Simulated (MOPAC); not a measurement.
Geometry relaxation, with input and output: CH4AlFSSi (part 1 of 6)

System: CH4AlFSSi.
Method: AM1, closed shell, COSMO solvent chloroform (MOPAC 23.2.5).

The geometry comes from this level: GFN2-xTB.

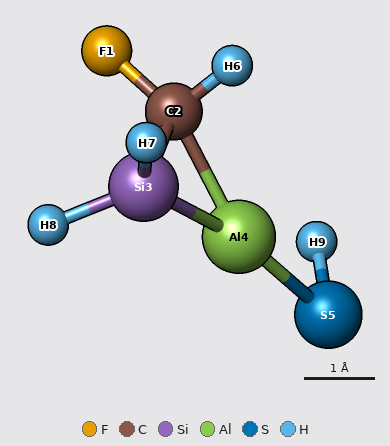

Figure 1. The input geometry (ball-and-stick view, seen at a tilt; atoms are numbered from 1 in the order of the input). Sticks mark near contacts.

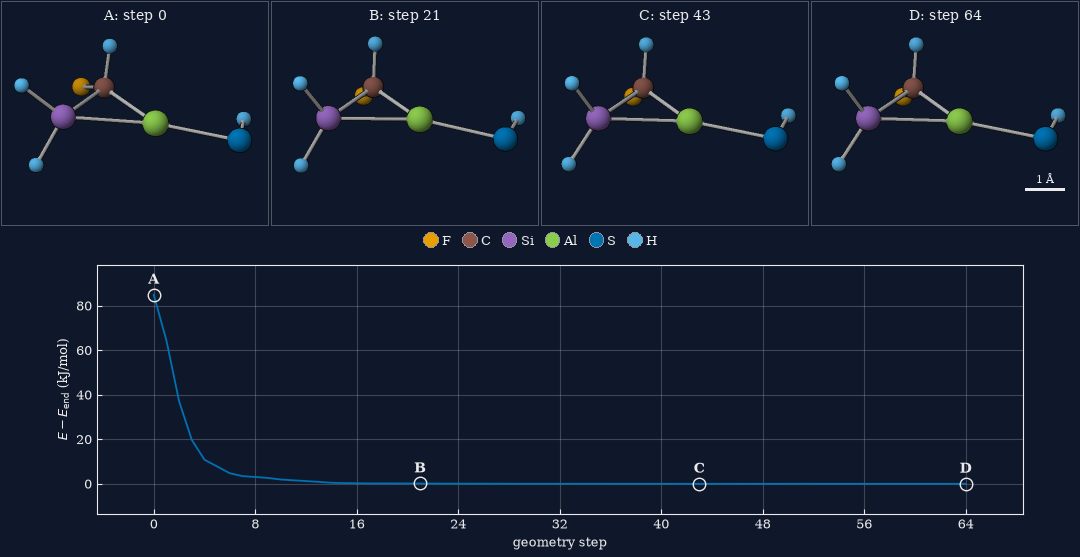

Figure 2. Frames of the relaxation (ball-and-stick view, seen at a tilt) above the curves, on which the letters mark them (steps are counted from 0).

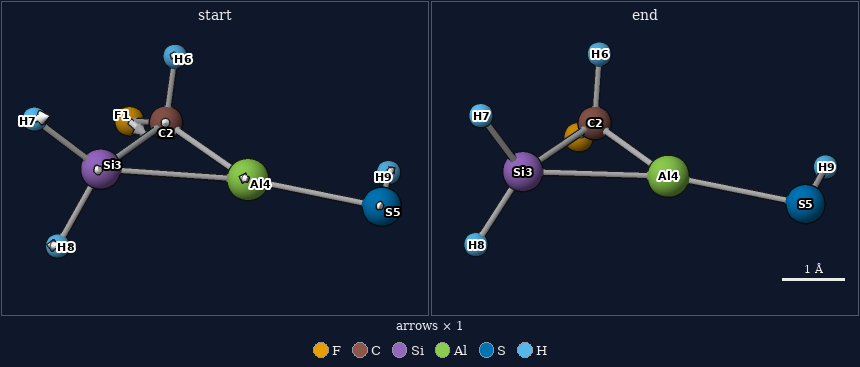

Figure 3. Before (left) and after (right) the relaxation, at one scale (ball-and-stick view, seen at a tilt). The white arrows give the displacements, at true length. The energy falls by 84.9 kJ/mol in 64 geometry steps. Largest force component: 1.8 eV/Å at the start, 0.0036 eV/Å at the end. The atom that moves furthest after the best rigid fit is F1 (0.41 Å). Largest moves by element: F 0.41 Å, H 0.32 Å, Al 0.18 Å, Si 0.18 Å, S 0.14 Å, C 0.14 Å. Distances before and after: C2–Al4 2.038 → 1.792 Å, C2–Si3 2.010 → 1.896 Å, Al4–S5 2.214 → 2.267 Å, Si3–Al4 2.402 → 2.364 Å. Among the angles that change: Al4–Si3–H7 143.5° → 123.3°, F1–C2–Al4 146.8° → 127.0°, H7–Si3–H8 103.5° → 115.5°. (Atoms are counted from 1 in the order of the input.)

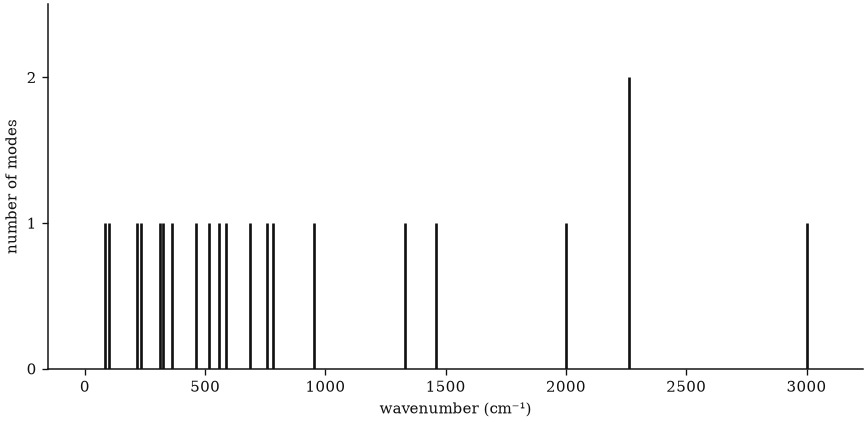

Figure 4. Harmonic vibrational wavenumbers from the force constants; neighbouring modes closer than 13 cm⁻¹ are counted in one stick. 21 modes from 82 to 3001 cm⁻¹, none imaginary.

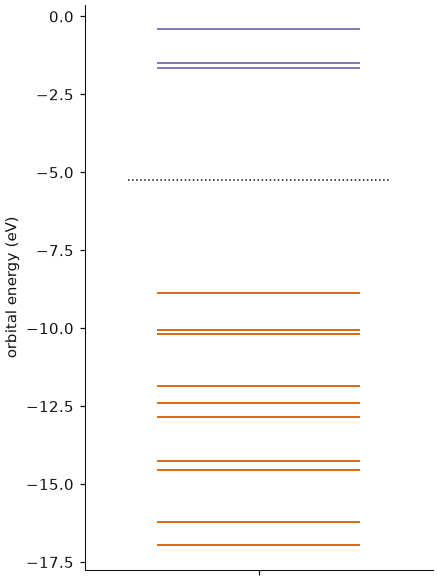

Figure 5. Orbital energies near the frontier; the dotted line parts filled from empty levels, and levels within 0.02 eV of each other stand side by side. Highest filled −8.86 eV, lowest empty −1.65 eV, 7.21 eV apart.

These pictures come from the run below.

## Input (run.mop)
```
AM1 EPS=4.71 GNORM=0.05 CYCLES=200 THREADS=1 AUX(PRECISION=6)
CH4AlFSSi optimise+frequencies
F[CH]1[SiH2][Al]1[SH]
F      1.060890     0.155010     2.009050
C      0.653330     0.230740     0.681670
Si     0.552150    -1.468860    -0.385760
Al    -0.905800     0.425960    -0.615550
S     -2.488840     1.863930    -1.189710
H      1.444920     0.827710     0.178700
H      1.788240    -2.092050    -0.914530
H     -0.068590    -2.551390     0.406260
H     -2.036310     2.608970    -0.170120

THERMO EPS=4.71 OLDGEO FORCE AM1 AUX(PRECISION=9) THREADS=1
vibrations at the optimised geometry
```

Command:
```bash
mopac run.mop
```

## Log
```
MOPAC v23.2.5
AM1 CALCULATION RESULTS

 *  AM1        - The AM1 Hamiltonian to be used
 *  EPS=4.71   - USE COSMO IMPLICIT SOLVATION MODEL
 *  THREADS=1  - MULTI-THREADING NOT USED
 *  CYCLES=    - DO A MAXIMUM OF 200 STEPS
 *  GNORM      - EXIT WHEN GRADIENT NORM DROPS BELOW 0.050
 *  AUX        - OUTPUT AUXILIARY INFORMATION
AM1 EPS=4.71 GNORM=0.05 CYCLES=200 THREADS=1 AUX(PRECISION=6)
 CH4AlFSSi optimise+frequencies
 F[CH]1[SiH2][Al]1[SH]
   ATOM   CHEMICAL          X               Y               Z
  NUMBER   SYMBOL      (ANGSTROMS)     (ANGSTROMS)     (ANGSTROMS)

     1       F          1.06089000  *   0.15501000  *   2.00905000  *
     2       C          0.65333000  *   0.23074000  *   0.68167000  *
     3      Si          0.55215000  *  -1.46886000  *  -0.38576000  *
     4      Al         -0.90580000  *   0.42596000  *  -0.61555000  *
     5       S         -2.48884000  *   1.86393000  *  -1.18971000  *
     6       H          1.44492000  *   0.82771000  *   0.17870000  *
     7       H          1.78824000  *  -2.09205000  *  -0.91453000  *
     8       H         -0.06859000  *  -2.55139000  *   0.40626000  *
     9       H         -2.03631000  *   2.60897000  *  -0.17012000  *

          CARTESIAN COORDINATES

    NO.       ATOM           X           Y           Z

     1         F          1.0609      0.1550      2.0090
     2         C          0.6533      0.2307      0.6817
     3        Si          0.5522     -1.4689     -0.3858
     4        Al         -0.9058      0.4260     -0.6156
     5         S         -2.4888      1.8639     -1.1897
     6         H          1.4449      0.8277      0.1787
     7         H          1.7882     -2.0920     -0.9145
     8         H         -0.0686     -2.5514      0.4063
     9         H         -2.0363      2.6090     -0.1701

           Empirical Formula: C H4 F Si Al S  =     9 atoms

      MOLECULAR POINT GROUP   :   C1

      RHF CALCULATION, NO. OF DOUBLY OCCUPIED LEVELS = 14

          Geometry optimization using EF

          DIAGONAL MATRIX USED AS START HESSIAN

 CYCLE:     1 TIME:   0.008 TIME LEFT:  2.00D  GRAD.:    93.980 HEAT:  3.155000
 CYCLE:     2 TIME:   0.008 TIME LEFT:  2.00D  GRAD.:   111.018 HEAT: -1.757923
 CYCLE:     3 TIME:   0.000 TIME LEFT:  2.00D  GRAD.:    69.168 HEAT: -8.298266
 CYCLE:     4 TIME:   0.000 TIME LEFT:  2.00D  GRAD.:    49.325 HEAT: -12.43181
 CYCLE:     5 TIME:   0.008 TIME LEFT:  2.00D  GRAD.:    24.542 HEAT: -14.55606
 CYCLE:     6 TIME:   0.000 TIME LEFT:  2.00D  GRAD.:    21.787 HEAT: -15.28564
 CYCLE:     7 TIME:   0.000 TIME LEFT:  2.00D  GRAD.:    12.517 HEAT: -16.01057
 CYCLE:     8 TIME:   0.000 TIME LEFT:  2.00D  GRAD.:    12.339 HEAT: -16.31794
 CYCLE:     9 TIME:   0.008 TIME LEFT:  2.00D  GRAD.:    10.124 HEAT: -16.41009
 CYCLE:    10 TIME:   0.000 TIME LEFT:  2.00D  GRAD.:     7.752 HEAT: -16.50927
 CYCLE:    11 TIME:   0.000 TIME LEFT:  2.00D  GRAD.:    12.075 HEAT: -16.67994
 CYCLE:    12 TIME:   0.008 TIME LEFT:  2.00D  GRAD.:     6.872 HEAT: -16.76394
 CYCLE:    13 TIME:   0.000 TIME LEFT:  2.00D  GRAD.:     5.132 HEAT: -16.84473
 CYCLE:    14 TIME:   0.000 TIME LEFT:  2.00D  GRAD.:     6.168 HEAT: -16.93495
 CYCLE:    15 TIME:   0.008 TIME LEFT:  2.00D  GRAD.:     6.446 HEAT: -17.03113
 CYCLE:    16 TIME:   0.000 TIME LEFT:  2.00D  GRAD.:     3.754 HEAT: -17.06348
 CYCLE:    17 TIME:   0.000 TIME LEFT:  2.00D  GRAD.:     2.004 HEAT: -17.08185
 CYCLE:    18 TIME:   0.000 TIME LEFT:  2.00D  GRAD.:     1.869 HEAT: -17.09982
 CYCLE:    19 TIME:   0.008 TIME LEFT:  2.00D  GRAD.:     1.534 HEAT: -17.09838
 CYCLE:    20 TIME:   0.000 TIME LEFT:  2.00D  GRAD.:     0.940 HEAT: -17.10194
 CYCLE:    21 TIME:   0.000 TIME LEFT:  2.00D  GRAD.:     1.070 HEAT: -17.10454
 CYCLE:    22 TIME:   0.008 TIME LEFT:  2.00D  GRAD.:     1.476 HEAT: -17.10734
 CYCLE:    23 TIME:   0.000 TIME LEFT:  2.00D  GRAD.:     1.773 HEAT: -17.11292
 CYCLE:    24 TIME:   0.000 TIME LEFT:  2.00D  GRAD.:     1.609 HEAT: -17.12037
 CYCLE:    25 TIME:   0.000 TIME LEFT:  2.00D  GRAD.:     1.050 HEAT: -17.12353
 CYCLE:    26 TIME:   0.008 TIME LEFT:  2.00D  GRAD.:     1.083 HEAT: -17.12563
 CYCLE:    27 TIME:   0.000 TIME LEFT:  2.00D  GRAD.:     1.349 HEAT: -17.12809
 CYCLE:    28 TIME:   0.008 TIME LEFT:  2.00D  GRAD.:     1.664 HEAT: -17.13166
 CYCLE:    29 TIME:   0.000 TIME LEFT:  2.00D  GRAD.:     1.118 HEAT: -17.13441
 CYCLE:    30 TIME:   0.000 TIME LEFT:  2.00D  GRAD.:     0.997 HEAT: -17.13601
 CYCLE:    31 TIME:   0.000 TIME LEFT:  2.00D  GRAD.:     0.687 HEAT: -17.13673
 CYCLE:    32 TIME:   0.008 TIME LEFT:  2.00D  GRAD.:     0.603 HEAT: -17.13837
 CYCLE:    33 TIME:   0.000 TIME LEFT:  2.00D  GRAD.:     0.669 HEAT: -17.13890
 CYCLE:    34 TIME:   0.000 TIME LEFT:  2.00D  GRAD.:     0.634 HEAT: -17.13467
 CYCLE:    35 TIME:   0.000 TIME LEFT:  2.00D  GRAD.:     0.383 HEAT: -17.13890
 CYCLE:    36 TIME:   0.008 TIME LEFT:  2.00D  GRAD.:     0.314 HEAT: -17.13869
 CYCLE:    37 TIME:   0.000 TIME LEFT:  2.00D  GRAD.:     0.363 HEAT: -17.13981
 CYCLE:    38 TIME:   0.000 TIME LEFT:  2.00D  GRAD.:     0.263 HEAT: -17.13968
 CYCLE:    39 TIME:   0.008 TIME LEFT:  2.00D  GRAD.:     0.251 HEAT: -17.14004
 CYCLE:    40 TIME:   0.000 TIME LEFT:  2.00D  GRAD.:     0.311 HEAT: -17.13987
 CYCLE:    41 TIME:   0.008 TIME LEFT:  2.00D  GRAD.:     0.356 HEAT: -17.14138
 CYCLE:    42 TIME:   0.000 TIME LEFT:  2.00D  GRAD.:     0.242 HEAT: -17.14217
 CYCLE:    43 TIME:   0.000 TIME LEFT:  2.00D  GRAD.:     0.212 HEAT: -17.14230
 CYCLE:    44 TIME:   0.000 TIME LEFT:  2.00D  GRAD.:     0.189 HEAT: -17.14197
 CYCLE:    45 TIME:   0.008 TIME LEFT:  2.00D  GRAD.:     0.199 HEAT: -17.14273
 CYCLE:    46 TIME:   0.000 TIME LEFT:  2.00D  GRAD.:     0.206 HEAT: -17.14232
 CYCLE:    47 TIME:   0.000 TIME LEFT:  2.00D  GRAD.:     0.199 HEAT: -17.14251
 CYCLE:    48 TIME:   0.000 TIME LEFT:  2.00D  GRAD.:     0.325 HEAT: -17.14420
 CYCLE:    49 TIME:   0.008 TIME LEFT:  2.00D  GRAD.:     0.181 HEAT: -17.14248
 CYCLE:    50 TIME:   0.000 TIME LEFT:  2.00D  GRAD.:     0.180 HEAT: -17.14285
 CYCLE:    51 TIME:   0.000 TIME LEFT:  2.00D  GRAD.:     0.179 HEAT: -17.14274
 CYCLE:    52 TIME:   0.016 TIME LEFT:  2.00D  GRAD.:     0.508 HEAT: -17.13698
 CYCLE:    53 TIME:   0.000 TIME LEFT:  2.00D  GRAD.:     0.183 HEAT: -17.14292
 CYCLE:    54 TIME:   0.000 TIME LEFT:  2.00D  GRAD.:     0.174 HEAT: -17.14317
 CYCLE:    55 TIME:   0.000 TIME LEFT:  2.00D  GRAD.:     0.172 HEAT: -17.14277
 CYCLE:    56 TIME:   0.008 TIME LEFT:  2.00D  GRAD.:     0.181 HEAT: -17.14306
 CYCLE:    57 TIME:   0.000 TIME LEFT:  2.00D  GRAD.:     0.189 HEAT: -17.14272
 CYCLE:    58 TIME:   0.000 TIME LEFT:  2.00D  GRAD.:     0.173 HEAT: -17.14272
 CYCLE:    59 TIME:   0.000 TIME LEFT:  2.00D  GRAD.:     0.173 HEAT: -17.14270
 CYCLE:    60 TIME:   0.008 TIME LEFT:  2.00D  GRAD.:     0.181 HEAT: -17.14267
 CYCLE:    61 TIME:   0.000 TIME LEFT:  2.00D  GRAD.:     0.174 HEAT: -17.14299
 CYCLE:    62 TIME:   0.000 TIME LEFT:  2.00D  GRAD.:     0.168 HEAT: -17.14305
 CYCLE:    63 TIME:   0.008 TIME LEFT:  2.00D  GRAD.:     0.170 HEAT: -17.14279
 CYCLE:    64 TIME:   0.000 TIME LEFT:  2.00D  GRAD.:     0.169 HEAT: -17.14313
 CYCLE:    65 TIME:   0.000 TIME LEFT:  2.00D  GRAD.:     0.168 HEAT: -17.14319

 HEAT OF FORMATION IS ESSENTIALLY STATIONARY

 -------------------------------------------------------------------------------
 AM1 EPS=4.71 GNORM=0.05 CYCLES=200 THREADS=1 AUX(PRECISION=6)
 CH4AlFSSi optimise+frequencies
 F[CH]1[SiH2][Al]1[SH]

     GEOMETRY OPTIMISED USING EIGENVECTOR FOLLOWING (EF).
     SCF FIELD WAS ACHIEVED

                              AM1 CALCULATION

          FINAL HEAT OF FORMATION =        -17.14319 KCAL/MOL =     -71.72711 KJ/MOL
          VAN DER WAALS AREA      =        152.39 SQUARE ANGSTROMS

          DIELECTRIC ENERGY       =         -0.15404 EV
          COSMO AREA              =        152.39 SQUARE ANGSTROMS
          COSMO VOLUME            =        149.72 CUBIC ANGSTROMS

          GRADIENT NORM           =          0.16774          =       0.05591 PER ATOM
          IONIZATION POTENTIAL    =          8.860159 EV
          HOMO LUMO ENERGIES (EV) =         -8.860 -1.646
          NO. OF FILLED LEVELS    =         14
          MOLECULAR WEIGHT        =        122.1680         POINT GROUP:  C1

          MOLECULAR DIMENSIONS (Angstroms)

            Atom       Atom       Distance
            H     9    H     7     6.01946
            S     5    F     1     3.73929
            H     6    H     8     3.28223

          SCF CALCULATIONS        =         70

          WALL-CLOCK TIME         =      0.172 SECONDS
          COMPUTATION TIME        =      0.148 SECONDS

   ATOM   CHEMICAL          X               Y               Z
  NUMBER   SYMBOL      (ANGSTROMS)     (ANGSTROMS)     (ANGSTROMS)

     1       F          0.71941853  *   0.26508295  *   1.86416143  *
     2       C          0.66983632  *   0.19022312  *   0.50054516  *
     3      Si          0.59647881  *  -1.52891448  *  -0.29518171  *
     4      Al         -0.77914738  *   0.37875101  *  -0.53711254  *
     5       S         -2.41433240  *   1.85658797  *  -1.06651999  *
     6       H          1.53098133  *   0.78833012  *   0.08466856  *
     7       H          1.65864358  *  -1.87012123  *  -1.22764418  *
     8       H          0.08335069  *  -2.63193361  *   0.50159651  *
     9       H         -2.02868065  *   2.77161985  *  -0.18276245  *

                             CARTESIAN COORDINATES

   1    F        0.719418530     0.265082946     1.864161428
   2    C        0.669836319     0.190223116     0.500545160
   3   Si        0.596478815    -1.528914477    -0.295181713
   4   Al       -0.779147380     0.378751012    -0.537112538
   5    S       -2.414332397     1.856587968    -1.066519994
   6    H        1.530981327     0.788330117     0.084668557
   7    H        1.658643579    -1.870121226    -1.227644183
   8    H        0.083350686    -2.631933608     0.501596514
   9    H       -2.028680648     2.771619848    -0.182762450

           Empirical Formula: C H4 F Si Al S  =     9 atoms

      MOLECULAR POINT GROUP   :   C1

                  EIGENVALUES
 -49.18927 -27.36166 -18.81903 -17.16010 -16.95756 -16.21068 -14.54588 -14.24846
 -12.83729 -12.39803 -11.86322 -10.18600 -10.04795  -8.86016  -1.64630  -1.49146
  -0.41835   0.74289   1.21193   1.60982   1.68591   1.88557   3.99910   4.68155

              NET ATOMIC CHARGES AND DIPOLE CONTRIBUTIONS

  ATOM NO.   TYPE          CHARGE      No. of ELECS.   s-Pop       p-Pop
    1          F          -0.153600        7.1536     1.91561     5.23799
    2          C          -0.315566        4.3156     1.27131     3.04426
    3         Si           0.602284        3.3977     0.86636     2.53136
    4         Al           0.041324        2.9587     1.10906     1.84962
    5          S          -0.120772        6.1208     1.90675     4.21402
    6          H           0.115914        0.8841     0.88409
    7          H          -0.133702        1.1337     1.13370
    8          H          -0.131234        1.1312     1.13123
    9          H           0.095352        0.9046     0.90465
 DIPOLE           X         Y         Z       TOTAL
 POINT-CHG.     0.231    -1.340    -2.040     2.452
 HYBRID         1.032     1.647     1.662     2.558
 SUM            1.263     0.307    -0.378     1.353

          ATOMIC ORBITAL ELECTRON POPULATIONS

     Atom    s        px        py        pz
    1  F   1.91561   1.97307   1.96838   1.29655
    2  C   1.27131   1.11895   1.11071   0.81460
    3 Si   0.86636   0.86976   0.79719   0.86441
    4 Al   1.10906   0.53827   0.76762   0.54372
    5  S   1.90675   1.43864   1.29707   1.47831
    6  H   0.88409
    7  H   1.13370
    8  H   1.13123
    9  H   0.90465

                              AM1 CALCULATION RESULTS

 *  AM1        - The AM1 Hamiltonian to be used
 *  EPS=4.71   - USE COSMO IMPLICIT SOLVATION MODEL
 *  OLDGEO     - PREVIOUS GEOMETRY TO BE USED
 *  FORCE      - FORCE CALCULATION SPECIFIED
 *  THREADS=1  - MULTI-THREADING NOT USED
 *  AUX        - OUTPUT AUXILIARY INFORMATION
 *  THERMO     - THERMODYNAMIC QUANTITIES TO BE CALCULATED
THERMO EPS=4.71 OLDGEO FORCE AM1 AUX(PRECISION=9) THREADS=1
 vibrations at the optimised geometry
 F[CH]1[SiH2][Al]1[SH]
   ATOM   CHEMICAL          X               Y               Z
  NUMBER   SYMBOL      (ANGSTROMS)     (ANGSTROMS)     (ANGSTROMS)

     1       F          0.71941853  *   0.26508295  *   1.86416143  *
     2       C          0.66983632  *   0.19022312  *   0.50054516  *
     3      Si          0.59647881  *  -1.52891448  *  -0.29518171  *
     4      Al         -0.77914738  *   0.37875101  *  -0.53711254  *
     5       S         -2.41433240  *   1.85658797  *  -1.06651999  *
     6       H          1.53098133  *   0.78833012  *   0.08466856  *
     7       H          1.65864358  *  -1.87012123  *  -1.22764418  *
     8       H          0.08335069  *  -2.63193361  *   0.50159651  *
     9       H         -2.02868065  *   2.77161985  *  -0.18276245  *

          CARTESIAN COORDINATES

    NO.       ATOM           X           Y           Z

     1         F          0.7194      0.2651      1.8642
     2         C          0.6698      0.1902      0.5005
     3        Si          0.5965     -1.5289     -0.2952
     4        Al         -0.7791      0.3788     -0.5371
     5         S         -2.4143      1.8566     -1.0665
     6         H          1.5310      0.7883      0.0847
     7         H          1.6586     -1.8701     -1.2276
     8         H          0.0834     -2.6319      0.5016
     9         H         -2.0287      2.7716     -0.1828

           Empirical Formula: C H4 F Si Al S  =     9 atoms

      MOLECULAR POINT GROUP   :   C1

      RHF CALCULATION, NO. OF DOUBLY OCCUPIED LEVELS = 14

          HEAT OF FORMATION =     -17.143649 KCALS/MOLE

          CARTESIAN COORDINATE DERIVATIVES

   NUMBER  ATOM         X            Y            Z

     1       F     -0.038650     0.097597     0.054149
     2       C     -0.011177     0.020804     0.049220
     3      Si      0.050265     0.002343    -0.006603
     4      Al     -0.029155    -0.022372    -0.031811
     5       S      0.037441    -0.072256    -0.034281
     6       H     -0.006042    -0.007042    -0.028081
     7       H      0.013352    -0.006392     0.006202
     8       H      0.031247     0.005597     0.006074
     9       H     -0.047281    -0.018279    -0.014870

 DIPOLE           X         Y         Z       TOTAL
 POINT-CHG.     2.101     1.223    -0.340     2.455
 HYBRID        -1.787    -1.579    -0.928     2.559
 SUM            0.314    -0.355    -1.269     1.354

          GRADIENT NORM =   0.18610

          MOLECULAR WEIGHT =  122.17

          ROTATIONAL CONSTANTS IN CM(-1)

          A =    0.15144977   B =    0.04072171   C =    0.03319383

           PRINCIPAL MOMENTS OF INERTIA IN UNITS OF 10**(-40)*GRAM-CM**2

          A =      184.8319   B =      687.4160   C =      843.3118

          ORIENTATION OF MOLECULE IN FORCE CALCULATION

    NO.       ATOM         X         Y         Z

     1          F      -2.0371    0.0883   -1.1293
     2          C      -0.6705    0.0883   -1.1293
     3         Si       0.2203    1.7617   -1.1293
     4         Al       0.4071   -0.1221    0.2871
     5          S       0.9138   -1.5866    1.9414
     6          H      -0.3195   -0.5530   -1.9883
     7          H       1.1309    2.0243   -2.2320
     8          H      -0.4957    2.9197   -0.6181
     9          H      -0.0322   -2.4602    1.6112

    FIRST DERIVATIVES WILL BE USED IN THE CALCULATION OF SECOND DERIVATIVES

          ESTIMATED TIME TO COMPLETE CALCULATION =        0.00 SECONDS

    FOR POINT-GROUP C1   THERE ARE   1 UNIQUE SYMMETRY FUNCTIONS.
```
